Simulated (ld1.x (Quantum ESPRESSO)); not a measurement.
# Promethium: generating and testing a PAW potential

Aim: build the potential from the settings below, then test how well it stands in for the atom: other configurations, scattering, ghost states and the plane-wave cutoff that it needs.

Program: ld1.x (Quantum ESPRESSO) 7.5. Reference atom: PBE, scalar-relativistic, spherical and spin-unpolarised. All values are calculated.

### 1 The atom and the settings

Typed settings, in words:

| Item | Value |
| --- | --- |
| element | promethium (Pm, Z = 61) |
| type | PAW |
| frozen core | [Kr] 4d10 |
| valence charge | 15 |
| reference configuration | 4f5 5s2 5p6 5d0 6s0 6p0 (charge +2) |
| partial waves | 5s (bound): rcut 1.80, rcutus 2.10 bohr; 6s (bound, empty): rcut 1.80, rcutus 2.10 bohr; 5p (bound): rcut 2.45, rcutus 3.40 bohr; 6p (bound, empty): rcut 2.45, rcutus 3.40 bohr; 5d (bound, empty): rcut 1.90, rcutus 2.30 bohr; 5d channel at 0.65 Ry: rcut 1.90, rcutus 2.30 bohr; 4f (bound): rcut 1.25, rcutus 1.45 bohr; 4f channel at 0.05 Ry: rcut 1.25, rcutus 1.45 bohr |
| local potential | all-electron potential smoothed inside 2.60 bohr (lloc = -1) |
| core correction | not asked for |
| augmentation charge | BESSEL, radius 1.10 bohr |

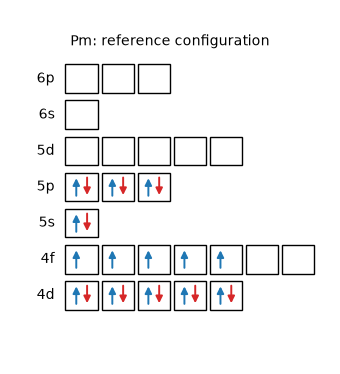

The outer shells as boxes. The arrows follow Hund's rule for the drawing; the calculation itself is spin-unpolarised.

An earlier all-electron run gives the scale for the radii.

All-electron outer shells of the reference configuration (PBE, scalar-relativistic, ld1.x):

| shell | level (eV) | outermost node (bohr) | outermost maximum (bohr) |
| --- | --- | --- | --- |
| 4p | -249.72 | 0.31 | 0.58 |
| 4d | -135.80 | 0.29 | 0.60 |
| 5s | -55.05 | 0.70 | 1.29 |
| 5p | -35.77 | 0.75 | 1.46 |
| 4f | -15.19 | – | 0.64 |
| 5d | -13.60 | 0.86 | 2.07 |
| 6s | -13.59 | 1.71 | 3.28 |
| 6p | -9.72 | 2.02 | 3.96 |

### 2 Generation

Pm.in reads:

```
 &input
   title='Pm', zed=61., rel=1, dft='PBE', iswitch=3,
   config='[Xe] 4f5 5d0 6s0 6p0',
   nld=4, rlderiv=3.70, eminld=-6.0, emaxld=5.0, deld=0.02
 /
 &inputp
   pseudotype=3, lpaw=.true., tm=.true., lloc=-1, rcloc=2.60,
   nlcc=.false.,
   which_augfun='BESSEL', rmatch_augfun=1.10,
   file_pseudopw='Pm.UPF', file_wfcaegen='ae.wfc', file_wfcncgen='nc.wfc', file_beta='beta', file_chi='chi', file_wfcusgen='us.wfc'
 /
8
5S  1  0   2.00   0.00  1.80  2.10  0.0
6S  2  0   0.00   0.00  1.80  2.10  0.0
5P  2  1   6.00   0.00  2.45  3.40  0.0
6P  3  1   0.00   0.00  2.45  3.40  0.0
5D  3  2   0.00   0.00  1.90  2.30  0.0
5D  3  2   0.00   0.65  1.90  2.30  0.0
4F  4  3   5.00   0.00  1.25  1.45  0.0
4F  4  3   0.00   0.05  1.25  1.45  0.0
 &test
   configts(1)='4f5 5s2 5p6 5d0 6s0 6p0'
 /
```

The run is started by

```bash
$ ld1.x < Pm.in > Pm.out
```

What the program wrote to Pm.out (without the banner and most projector matrices):

```text
     Program LD1 v.7.5
     --------------------------- All-electron run ----------------------------

     Pm
     scalar relativistic calculation

     atomic number is 61.00
     dft =PBE   lsd =0 sic =0 latt =0  beta=0.20 tr2=1.0E-14
     Exchange-correlation= PBE
                           (   1   4   3   4   0   0   0)
     mesh =1259 r(mesh) = 100.89962 a.u. xmin = -7.00 dx = 0.01250
     1 Ry =  13.60569312 eV, c = 137.03599908

     n l     nl                  e(Ry)          e(Ha)          e(eV)
     1 0     1S 1( 2.00)     -3310.2071     -1655.1035    -45037.6616
     2 0     2S 1( 2.00)      -538.9986      -269.4993     -7333.4494
     2 1     2P 1( 6.00)      -481.4168      -240.7084     -6550.0090
     3 0     3S 1( 2.00)      -118.2820       -59.1410     -1609.3091
     3 1     3P 1( 6.00)      -100.2043       -50.1021     -1363.3487
     4 0     4S 1( 2.00)       -24.2841       -12.1421      -330.4022
     4 1     4P 1( 6.00)       -18.3539        -9.1769      -249.7170
     3 2     3D 1(10.00)       -75.4394       -37.7197     -1026.4047
     5 0     5S 1( 2.00)        -4.0460        -2.0230       -55.0486
     5 1     5P 1( 6.00)        -2.6293        -1.3146       -35.7733
     4 2     4D 1(10.00)        -9.9808        -4.9904      -135.7961
     4 3     4F 1( 5.00)        -1.1165        -0.5583       -15.1909
     5 2     5D 1( 0.00)        -0.9999        -0.5000       -13.6048
     6 0     6S 1( 0.00)        -0.9988        -0.4994       -13.5899
     6 1     6P 1( 0.00)        -0.7144        -0.3572        -9.7193

     final scf error:  1.7E-15 reached in  27 iterations

     Etot =  -20039.903542 Ry,  -10019.951771 Ha, -272656.777801 eV

     Ekin =   21376.052380 Ry,   10688.026190 Ha,  290836.008866 eV
     Encl =  -48672.141402 Ry,  -24336.070701 Ha, -662218.219558 eV
     Eh   =    7712.893668 Ry,    3856.446834 Ha,  104939.264333 eV
     Exc  =    -456.708187 Ry,    -228.354094 Ha,   -6213.831443 eV

     normalization and overlap integrals

     s(1S/1S) =  1.000000  <r> =   0.0232  <r2> =    0.0007  r(max) =   0.0148
     s(2S/2S) =  1.000000  <r> =   0.0990  <r2> =    0.0116  r(max) =   0.0843
     s(2P/2P) =  1.000000  <r> =   0.0871  <r2> =    0.0093  r(max) =   0.0673
     s(3S/3S) =  1.000000  <r> =   0.2605  <r2> =    0.0775  r(max) =   0.2379
     s(3P/3P) =  1.000000  <r> =   0.2588  <r2> =    0.0776  r(max) =   0.2350
     s(4S/4S) =  1.000000  <r> =   0.5929  <r2> =    0.3967  r(max) =   0.5497
     s(4P/4P) =  1.000000  <r> =   0.6279  <r2> =    0.4483  r(max) =   0.5779
     s(3D/3D) =  1.000000  <r> =   0.2362  <r2> =    0.0657  r(max) =   0.1924
     s(5S/5S) =  1.000000  <r> =   1.4384  <r2> =    2.3259  r(max) =   1.2861
     s(5P/5P) =  1.000000  <r> =   1.6792  <r2> =    3.1956  r(max) =   1.4574
     s(4D/4D) =  1.000000  <r> =   0.6885  <r2> =    0.5501  r(max) =   0.6000
     s(4F/4F) =  1.000000  <r> =   1.0354  <r2> =    1.4537  r(max) =   0.6387
     s(5D/5D) =  1.000000  <r> =   2.5724  <r2> =    7.6986  r(max) =   2.0681
     s(6S/6S) =  1.000000  <r> =   3.6090  <r2> =   14.5251  r(max) =   3.2842
     s(6P/6P) =  1.000000  <r> =   4.3737  <r2> =   21.3872  r(max) =   3.9615

     ------------------------ End of All-electron run ------------------------

     --------------------- Generating PAW atomic setup --------------------

      Generating local potential from pseudized AE potential:
      Matching radius rcloc =   2.6000

      Local pseudo, rcloc= 2.622 Estimated cut-off energy=     3.38 Ry

      Computing core charge for PAW:

       r > 0.94 : true rho core
       r < 0.94 : rho core = a sin(br)/r    a=  27.26  b=   2.84

      Integrated core pseudo-charge :  11.76
      Wfc-us  5S rcutus= 2.094  Estimated cut-off energy=    12.26 Ry
      Wfc-us  6S rcutus= 2.094  Estimated cut-off energy=    24.10 Ry
      Wfc-us  5P rcutus= 3.367  Estimated cut-off energy=     7.89 Ry
      Wfc-us  6P rcutus= 3.367  Estimated cut-off energy=     6.20 Ry
      Wfc-us  5D rcutus= 2.314  Estimated cut-off energy=    20.99 Ry
      Wfc-us  5D rcutus= 2.314  Estimated cut-off energy=    27.38 Ry
      Wfc-us  4F rcutus= 1.439  Estimated cut-off energy=    76.23 Ry
      Wfc-us  4F rcutus= 1.439  Estimated cut-off energy=   101.16 Ry

     Required augmentation: BESSEL   radius:    1.100000
     Suggested rho cutoff for augmentation: 126.16 Ry

     Estimated PAW energy = -567.656388 Ryd

     The PAW screened D coefficients
     3.97369     1.78585     0.00000     0.00000     0.00000     0.00000
     0.00000     0.00000
     1.78585     0.75674     0.00000     0.00000     0.00000     0.00000
     0.00000     0.00000
     0.00000     0.00000    -1.60473    -0.51659     0.00000     0.00000
     0.00000     0.00000
     0.00000     0.00000    -0.51659     0.09497     0.00000     0.00000
     0.00000     0.00000
     0.00000     0.00000     0.00000     0.00000    -0.04274    -0.05313
     0.00000     0.00000
     0.00000     0.00000     0.00000     0.00000    -0.05313    -0.05095
     0.00000     0.00000
     0.00000     0.00000     0.00000     0.00000     0.00000     0.00000
    -4.21888    -2.18989
     0.00000     0.00000     0.00000     0.00000     0.00000     0.00000
    -2.18989    -1.23450

     The PAW descreened D coefficients (US)
    -2.79233    -1.25330     0.00000     0.00000     0.00000     0.00000
     0.00000     0.00000
    -1.25330    -0.64552     0.00000     0.00000     0.00000     0.00000
     0.00000     0.00000
     0.00000     0.00000     8.26003     3.73743     0.00000     0.00000
     0.00000     0.00000
     0.00000     0.00000     3.73743     0.63246     0.00000     0.00000
     0.00000     0.00000
     0.00000     0.00000     0.00000     0.00000    -0.30061    -0.22243
     0.00000     0.00000
     0.00000     0.00000     0.00000     0.00000    -0.22243    -0.14606
     0.00000     0.00000
     0.00000     0.00000     0.00000     0.00000     0.00000     0.00000
     3.19380     2.24275
     0.00000     0.00000     0.00000     0.00000     0.00000     0.00000
     2.24275     1.51785

     ------------------- End of pseudopotential generation -------------------

     [... the all-electron block is printed once more ...]


     Computing logarithmic derivative in   3.69838
     Computing logarithmic derivative in   3.69838
     Computing the partial wave expansion
     R is outside the sphere for l=    0 j= 0.00
     R is outside the sphere for l=    0 j= 0.00
     R is outside the sphere for l=    1 j= 0.00
     R is outside the sphere for l=    1 j= 0.00
     R is outside the sphere for l=    2 j= 0.00
     R is outside the sphere for l=    2 j= 0.00
     R is outside the sphere for l=    3 j= 0.00
     R is outside the sphere for l=    3 j= 0.00

     ---------------------- Testing the pseudopotential ----------------------

     Pm
     scalar relativistic calculation

     atomic number is 61.00   valence charge is 15.00
     dft = SLA  PW   PBX  PBC   lsd =0 sic =0 latt =0  beta=0.20 tr2=1.0E-14
     mesh =1259 r(mesh) = 100.89962 xmin = -7.00 dx = 0.01250

     n l     nl             e AE (Ry)        e PS (Ry)    De AE-PS (Ry)
     4 3     4F   1( 5.00)       -1.11651       -1.11651        0.00000
     1 0     5S   1( 2.00)       -4.04600       -4.04600       -0.00000
     2 1     5P   1( 6.00)       -2.62929       -2.62929        0.00000
     3 2     5D   1( 0.00)       -0.99993       -0.99993        0.00000
     2 0     6S   1( 0.00)       -0.99884       -0.99884       -0.00000
     3 1     6P   1( 0.00)       -0.71435       -0.71435        0.00000

     eps = 3.8E-16  iter =  4

     Etot =  -20039.903542 Ry,  -10019.951771 Ha, -272656.777801 eV
     Etotps =  -567.656387 Ry,    -283.828194 Ha,   -7723.358602 eV

     Ekin =     264.937726 Ry,     132.468863 Ha,    3604.661402 eV
     Encl =    -486.012428 Ry,    -243.006214 Ha,   -6612.535948 eV
     Ehrt =     110.126500 Ry,      55.063250 Ha,    1498.347369 eV
     Ecxc =    -456.708186 Ry,    -228.354093 Ha,   -6213.831424 eV

     ---------------------- End of pseudopotential test ----------------------
```

Run time: 2.7 s. Hardware: 1 thread of Neoverse-V1, shared host. This counts the later configuration tests of the new file too.

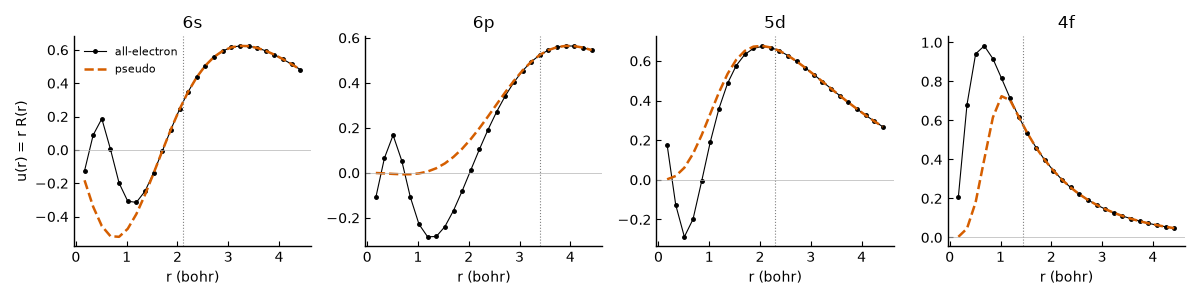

Bound waves of the atom and their pseudo partners (6s, 6p, 5d, 4f), with the matching radii dotted. The curves join 26 sampled radii, too few to resolve the innermost nodes.

### 3 Transferability test

Pm.test.in reads:

```
 &input
   title='Pm', zed=61., rel=1, dft='PBE', iswitch=2,
   config='[Xe] 4f5 5d0 6s0 6p0'
 /
 &test
   file_pseudo='Pm.UPF', nconf=8,
   configts(1)='4f5 5s2 5p6 5d0 6s0 6p0',
   configts(2)='4f5 5s2 5p6 5d0 6s2 6p0',
   configts(3)='4f5 5s2 5p6 5d0 6s1 6p0',
   configts(4)='4f4 5s2 5p6 5d0 6s0 6p0',
   configts(5)='4f5 5s1 5p6 5d0 6s2 6p0',
   configts(6)='4f5 5s2 5p6 5d1 6s0 6p0',
   configts(7)='4f5 5s2 5p6 5d0 6s0 6p1',
   configts(8)='4f4 5s2 5p6 5d0 6s2 6p0'
 /
```

The run is started by

```bash
$ ld1.x < Pm.test.in > Pm.test.out
```

Pm.test.out, the pseudopotential blocks, each with the warnings that came before it:

```text
     ---------------------- Testing the pseudopotential ----------------------

     Pm
     scalar relativistic calculation

     atomic number is 61.00   valence charge is 15.00
     dft =SLA  PW   PBX  PBC   lsd =0 sic =0 latt =0  beta=0.20 tr2=1.0E-14
     mesh =1259 r(mesh) = 100.89962 xmin = -7.00 dx = 0.01250

     n l     nl             e AE (Ry)        e PS (Ry)    De AE-PS (Ry)
     4 3     4F   1( 5.00)       -1.11651       -1.11651        0.00000
     1 0     5S   1( 2.00)       -4.04600       -4.04600       -0.00000
     2 1     5P   1( 6.00)       -2.62929       -2.62929        0.00000
     3 2     5D   1( 0.00)       -0.99993       -0.99993        0.00000
     2 0     6S   1( 0.00)       -0.99884       -0.99884       -0.00000
     3 1     6P   1( 0.00)       -0.71435       -0.71435        0.00000

     eps = 4.0E-16  iter =  4

     Etot =  -20039.903542 Ry,  -10019.951771 Ha, -272656.777802 eV
     Etotps =  -567.656387 Ry,    -283.828194 Ha,   -7723.358602 eV

     Ekin =     264.937726 Ry,     132.468863 Ha,    3604.661401 eV
     Encl =    -486.012428 Ry,    -243.006214 Ha,   -6612.535948 eV
     Ehrt =     110.126500 Ry,      55.063250 Ha,    1498.347369 eV
     Ecxc =    -456.708186 Ry,    -228.354093 Ha,   -6213.831424 eV

     ---------------------- End of pseudopotential test ----------------------

     Warning: n=2, l=1 expected 0 nodes, found 1
     ---------------------- Testing the pseudopotential ----------------------

     Pm
     [...]
     n l     nl             e AE (Ry)        e PS (Ry)    De AE-PS (Ry)
     4 3     4F   1( 5.00)       -0.15819       -0.15969        0.00151
     1 0     5S   1( 2.00)       -3.07751       -3.07337       -0.00414
     2 1     5P   1( 6.00)       -1.66629       -1.67180        0.00552  !
     3 2     5D   1( 0.00)       -0.13249       -0.13296        0.00046
     2 0     6S   1( 2.00)       -0.26032       -0.26064        0.00032
     3 1     6P   1( 0.00)       -0.08965       -0.09054        0.00088

     eps = 2.6E-15  iter = 19

     Etot =  -20041.139296 Ry,  -10020.569648 Ha, -272673.591103 eV
     Etotps =  -568.892868 Ry,    -284.446434 Ha,   -7740.181777 eV
     dEtot_ae =      -1.235755 Ry
     dEtot_ps =      -1.236481 Ry,   Delta E=       0.000726 Ry

     [...]
     ---------------------- End of pseudopotential test ----------------------

     ---------------------- Testing the pseudopotential ----------------------

     Pm
     [...]
     n l     nl             e AE (Ry)        e PS (Ry)    De AE-PS (Ry)
     4 3     4F   1( 5.00)       -0.59916       -0.59950        0.00033
     1 0     5S   1( 2.00)       -3.52342       -3.52108       -0.00234
     2 1     5P   1( 6.00)       -2.11112       -2.11394        0.00282
     3 2     5D   1( 0.00)       -0.53395       -0.53422        0.00027
     2 0     6S   1( 1.00)       -0.61079       -0.61089        0.00010
     3 1     6P   1( 0.00)       -0.38764       -0.38833        0.00069

     eps = 4.3E-15  iter = 24

     Etot =  -20040.707645 Ry,  -10020.353822 Ha, -272667.718180 eV
     Etotps =  -568.460826 Ry,    -284.230413 Ha,   -7734.303548 eV
     dEtot_ae =      -0.804103 Ry
     dEtot_ps =      -0.804439 Ry,   Delta E=       0.000336 Ry

     [...]
     ---------------------- End of pseudopotential test ----------------------

     Warning: n=1, l=0 expected 0 nodes, found 1
     Warning: n=4, l=3 expected 0 nodes, found 1
     ---------------------- Testing the pseudopotential ----------------------

     Pm
     [...]
     n l     nl             e AE (Ry)        e PS (Ry)    De AE-PS (Ry)
     4 3     4F   1( 4.00)       -2.32653       -2.37802        0.05149  !
     1 0     5S   1( 2.00)       -5.09144       -5.09928        0.00784  !
     2 1     5P   1( 6.00)       -3.60435       -3.61639        0.01204  !
     3 2     5D   1( 0.00)       -1.78589       -1.79140        0.00551  !
     2 0     6S   1( 0.00)       -1.59068       -1.59335        0.00268
     3 1     6P   1( 0.00)       -1.22427       -1.23002        0.00576  !

     eps = 4.8E-15  iter = 12

     Etot =  -20038.198647 Ry,  -10019.099323 Ha, -272633.581524 eV
     Etotps =  -565.932506 Ry,    -282.966253 Ha,   -7699.904011 eV
     dEtot_ae =       1.704895 Ry
     dEtot_ps =       1.723881 Ry,   Delta E=      -0.018986 Ry

     [...]
     ---------------------- End of pseudopotential test ----------------------

     ---------------------- Testing the pseudopotential ----------------------

     Pm
     [...]
     n l     nl             e AE (Ry)        e PS (Ry)    De AE-PS (Ry)
     4 3     4F   1( 5.00)       -0.99941       -1.00103        0.00162
     1 0     5S   1( 1.00)       -3.89125       -3.89671        0.00546  !
     2 1     5P   1( 6.00)       -2.43818       -2.43624       -0.00194
     3 2     5D   1( 0.00)       -0.73548       -0.73711        0.00163
     2 0     6S   1( 2.00)       -0.72133       -0.72287        0.00154
     3 1     6P   1( 0.00)       -0.45932       -0.45889       -0.00043

     eps = 4.3E-15  iter = 21

     Etot =  -20037.668740 Ry,  -10018.834370 Ha, -272626.371777 eV
     Etotps =  -565.418099 Ry,    -282.709049 Ha,   -7692.905140 eV
     dEtot_ae =       2.234802 Ry
     dEtot_ps =       2.238288 Ry,   Delta E=      -0.003487 Ry

     [...]
     ---------------------- End of pseudopotential test ----------------------

     ---------------------- Testing the pseudopotential ----------------------

     Pm
     [...]
     n l     nl             e AE (Ry)        e PS (Ry)    De AE-PS (Ry)
     4 3     4F   1( 5.00)       -0.47134       -0.47297        0.00163
     1 0     5S   1( 2.00)       -3.38825       -3.38658       -0.00166
     2 1     5P   1( 6.00)       -1.98429       -1.98475        0.00046
     3 2     5D   1( 1.00)       -0.44736       -0.44813        0.00077
     2 0     6S   1( 0.00)       -0.55164       -0.55174        0.00010
     3 1     6P   1( 0.00)       -0.34411       -0.34477        0.00066

     eps = 1.5E-15  iter = 18

     Etot =  -20040.616796 Ry,  -10020.308398 Ha, -272666.482122 eV
     Etotps =  -568.370341 Ry,    -284.185171 Ha,   -7733.072441 eV
     dEtot_ae =      -0.713254 Ry
     dEtot_ps =      -0.713954 Ry,   Delta E=       0.000700 Ry

     [...]
     ---------------------- End of pseudopotential test ----------------------
```

2 tests gave no usable energy difference (4f5 5s2 5p6 5d0 6s0 6p1; 4f4 5s2 5p6 5d0 6s2 6p0); the test run stopped with "negative rho".

The tests as a table, with energies relative to 4f5 5s2 5p6 5d0 6s0 6p0. A star marks tests that logged a warning.

```csv
valence configuration,charge,ΔE all-electron (eV),error AE − PS (meV)
4f5 5s2 5p6 5d0 6s2 6p0 *,0,-16.813,+9.9
4f5 5s2 5p6 5d0 6s1 6p0,+1,-10.940,+4.6
4f4 5s2 5p6 5d0 6s0 6p0 *,+3,23.196,-258
4f5 5s1 5p6 5d0 6s2 6p0,+1,30.406,-47
4f5 5s2 5p6 5d1 6s0 6p0,+1,-9.704,+9.5
```

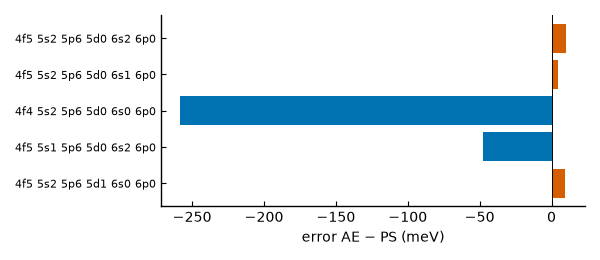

Error of the potential in each test configuration.

### 4 Does it scatter like the atom?

Taken from the files of the generation run. The phase is arctan(r·u′/u) with u = r·R, unwrapped, with energies in Ry. A pole is an energy at which the radial function vanishes at the test radius. The pseudo phase is shifted by a multiple of π to meet the all-electron one at the reference energy. Levels narrower than the energy grid can be missing from the poles. Left out: s, where the overlap operator is not positive , so their phases aren't trusted. The last column is the largest difference on the grid between −1 and +1 Ry.

| channel | radius (bohr) | reference (Ry) | poles AE | poles PS | window around the reference with phases within 0.05 rad (Ry) | largest difference near zero (rad) |
| --- | --- | --- | --- | --- | --- | --- |
| p | 3.70 | -0.71 | -2.60, 0.94 | -2.60, 0.74, 4.16 | below 1.0 | 0.033 |
| d | 3.70 | -1.00 | -0.72, 2.54 | -0.72, 2.54 | below 4.7 | 0.000 |
| f | 3.70 | -1.12 | -1.10, 1.27, 4.91 | -1.10, 1.27 | below 2.6 | 0.000 |

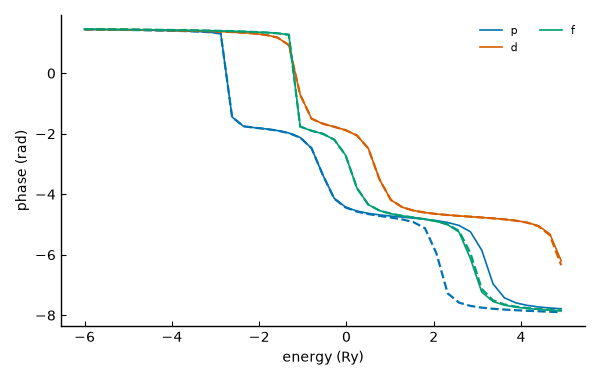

Phases by channel: all-electron solid, pseudo dashed.

### 5 Cutoff and ghost test in a Bessel basis

A separate test, outside the generator: the pseudo-atom's Hamiltonian at the reference potential is diagonalised in spherical Bessel functions j_l(qr) that vanish at 20 bohr, with q² up to the cutoff.

No cutoffs are read. The overlap operator is not positive in s (lowest eigenvalue -5.478), so the test is not defined there. The ghost test is not conclusive.

### 6 What came out

```
                                                quantity                                                                                     value
                                                 cutoffs                                                                            not determined
                                            bound ghosts                                                                            not determined
                            largest test error (AE − PS)  -258 meV, for 4f4 5s2 5p6 5d0 6s0 6p0 (one of 2 tests with a warning) (2 tests unsolved)
largest phase difference near zero energy, channels read                                                                                 0.033 rad
         lowest eigenvalue of the overlap (Bessel basis)                                                                                -5.478 (s)
```

What this shows: The overlap operator is not positive definite in s, so a plane-wave run would break down once the basis is large enough. The worst unpolarised test, 4f4 5s2 5p6 5d0 6s0 6p0, is off by 258 meV on 23.2 eV; by total energies transferability rates as poor. The test run broke off, so later configurations gave nothing; the verdict rests on few tests. No cutoffs are read. Ghosts could not be judged. Of the channels read, p scatters worst near zero energy, by up to 0.03 rad. These are tests on the free atom; a crystal test is still owed.
